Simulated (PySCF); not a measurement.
# BiF₃H₃N: what the fields show

Input file:

```
mol = gto.M(atom='''
Bi     0.27167     0.81663     0.07122
F      1.31680    -0.37504     1.35985
F     -1.52967     0.27334     0.84897
F      0.30113    -0.61449    -1.38045
N     -1.59053     1.38865    -1.74270
H     -2.42505     1.16151    -1.20066
H     -1.79300     2.18710    -2.34155
H     -1.38705     0.57823    -2.33139''',
    basis={'Bi': 'def2-SVP', 'F': 'def2-SVP', 'N': 'def2-SVP', 'H': 'def2-SVP'},
    ecp={'Bi': 'def2-SVP'},
    charge=0, spin=0)
mf = dft.RKS(mol, xc='PBE0')
mf.grids.atom_grid = (75, 302)  # f atoms: at least (60, 302), unpruned
mf = mf.density_fit()  # Bi def2-universal-JKFIT, F def2-universal-JKFIT, N def2-universal-JKFIT, H def2-universal-JKFIT
mf.conv_tol = 1e-09; mf.max_cycle = 55
mf.kernel(dm0)
```

Launched as:

```sh
OMP_NUM_THREADS=2 python run.py
```

Core potentials replace the inner electrons of Bi.

These are results of PySCF 2.14.0, RKS PBE0, Bi def2-SVP with ECP60, F def2-SVP, N def2-SVP, H def2-SVP; non-relativistic Hamiltonian with scalar-relativistic core potentials where named; density fitting, not measurements.

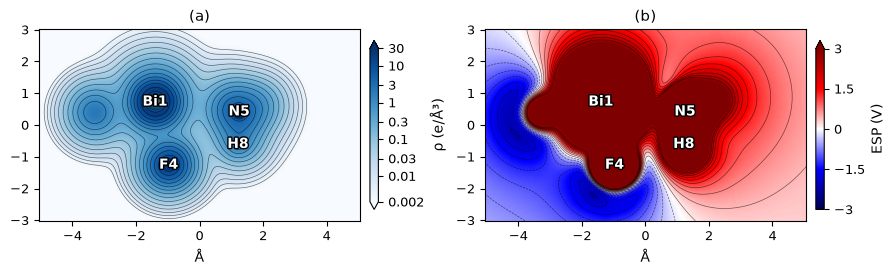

Figure 1. (a) electron density; (b) molecular electrostatic potential on the plane of atoms Bi1, N5 and H8.

> Describe what can be read from this map.

- The plane passes through Bi, F, N and H nuclei.
- Bi–F (2.04 Å): ρ is about 0.73 e/Å³ halfway.
- Bi–N (2.66 Å): the density is about 0.25 e/Å³ at the midpoint.
- N–H (1.02 Å): ρ at the midpoint is about 2.8 e/Å³.
- In this plane, outside the dense part of the molecule, the potential is most negative (−2.2 V) near F4.

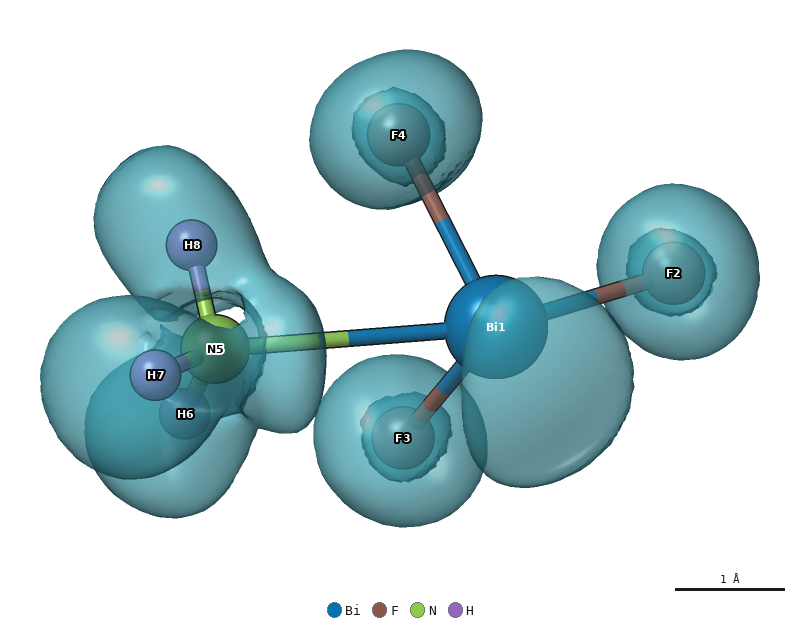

Figure 2. Isosurface of the electron localisation function at 0.75 (cyan), seen at a tilt. Only the valence region is drawn (cores and ρ < 0.01 e/Å³ removed).

> Describe the localisation domains.

At this value the surface marks out one lobe on Bi, pointing away from the bonds (lone pairs), three regions wrapped around F (the valence shell of each) and one joined region spread over several atoms (H, N), in which their bonds and any lone pairs are merged. Along the contacts the grid gives the following. Bi–F (2.04 Å): the ELF peaks at about 0.80 in the valence shell of F, 0.5 Å from its nucleus, and drops to about 0.15 between the two atoms. Bi–N (2.66 Å): the ELF peaks at about 0.95 in the valence shell of N, 0.7 Å from its nucleus, and drops to about 0.15 between the two atoms.

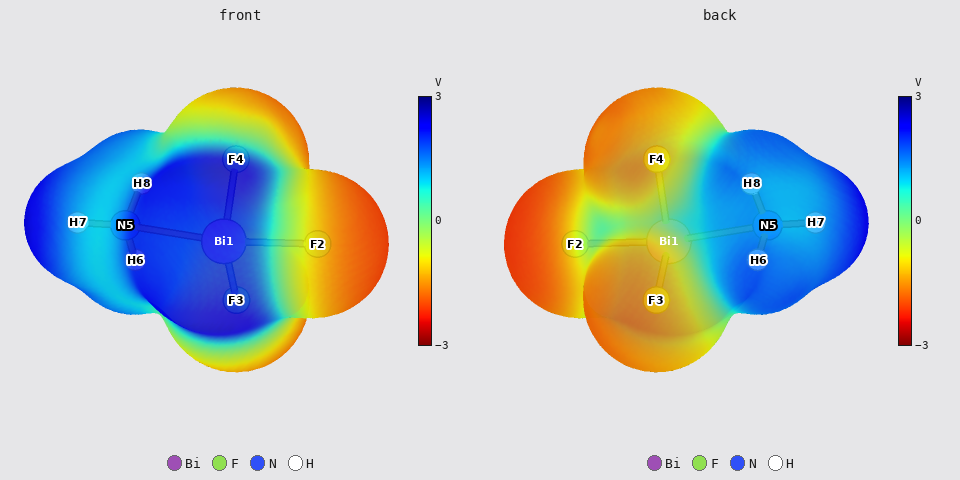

Figure 3. The electrostatic potential painted on the density surface at 0.002 e/bohr³, seen from the front and from behind; red is negative and blue positive.

> Describe the electrostatic potential map.

The most negative region (about −2.1 V) lies over F2, the most positive (about +2.4 V) over Bi1 and H7.

> What dipole moment does the calculation give?

Its dipole moment is 6.83 D.

The PySCF run behind this (8 atoms in its input) took 12 s on 2 threads of Arm Neoverse V2. The host was shared with other jobs, which can slow a run.
